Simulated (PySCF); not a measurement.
CAgFO (Ag(CO)F)

The calculation's input:

```
{"job": {"kind": "uv", "xc": "CAM-B3LYP", "basis": "def2-SVPD", "ip": true, "nstates": 10}, "charge": 0, "multiplicity": 1}
Ag    -0.009515     0.010929    -0.776417
C      0.003646     0.000126     1.177265
O      0.020743    -0.019942     2.304775
F     -0.014864     0.008887    -2.705623
```

Command:

```sh
OMP_NUM_THREADS=1 python probes_run.py task.json out
```

Geometry: PBE0-D3(BJ)/def2-SVP; core potentials replace the inner electrons of Ag.

Theory: CAM-B3LYP/def2-SVPD, SCF density, gas phase, scalar-relativistic core potentials on the heavy atoms in PySCF.

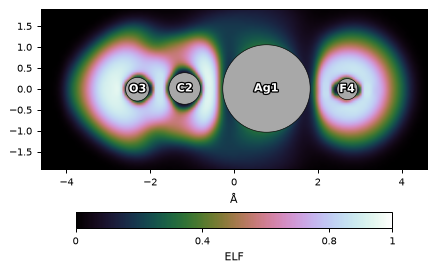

Figure 1. Electron localisation function on a plane that holds the molecular axis. Grey discs cover the atomic cores.

What does the map show?

Atoms in the plane: Ag, C, O and F.
C–O (1.13 Å): the ELF peaks at about 0.85 between the atoms (a multiple bond).
Ag–F (1.93 Å): the ELF peaks at about 0.85 in the valence shell of F, 0.6 Å from its nucleus, and drops to about 0.15 between the two atoms.
C–Ag (1.95 Å): the ELF peaks at about 0.90 in the valence shell of C, 0.5 Å from its nucleus, and is about 0.20 at the midpoint.
The ELF also peaks beside O3, away from the bonds: lone-pair regions.

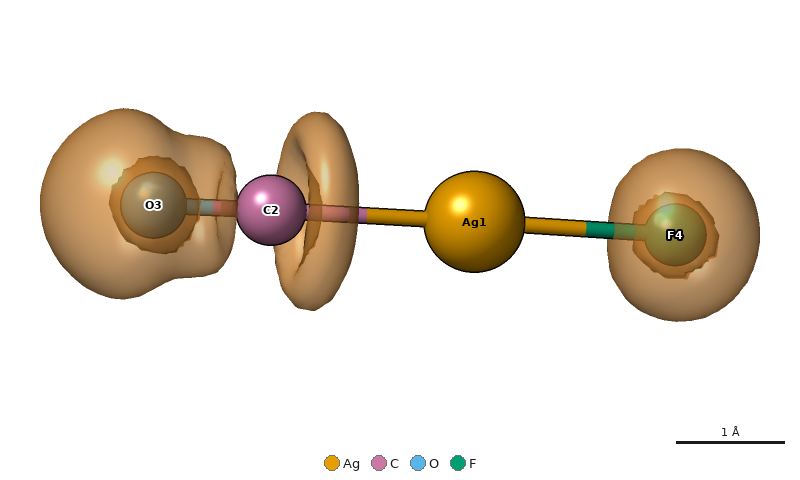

Figure 2. Isosurface of the ELF at 0.75 (orange), seen from one side. Core shells and regions of very low density are left out.

Where are the electrons localised?

At this value the surface marks out one lobe of the valence shell of C pointing towards Ag (polar bonds), one region on O in which the atom's valence shell and bonds are merged and one region wrapped around F (its valence shell).

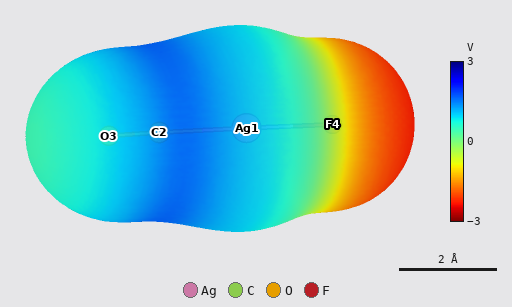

Figure 3. The molecular electrostatic potential painted on the density surface at 0.001 e/bohr³, seen at a tilt; red is negative and blue positive.

Where is the surface potential most negative and most positive?

The most negative region (about −2.3 V, or −53 kcal/mol for a unit charge) lies over F4, the most positive (about +1.7 V, or +39 kcal/mol for a unit charge) over C2.

The TDDFT CAM-B3LYP/def2-SVPD run behind this (4 atoms in its input) took 26 s of wall time on one thread (processor not recorded).
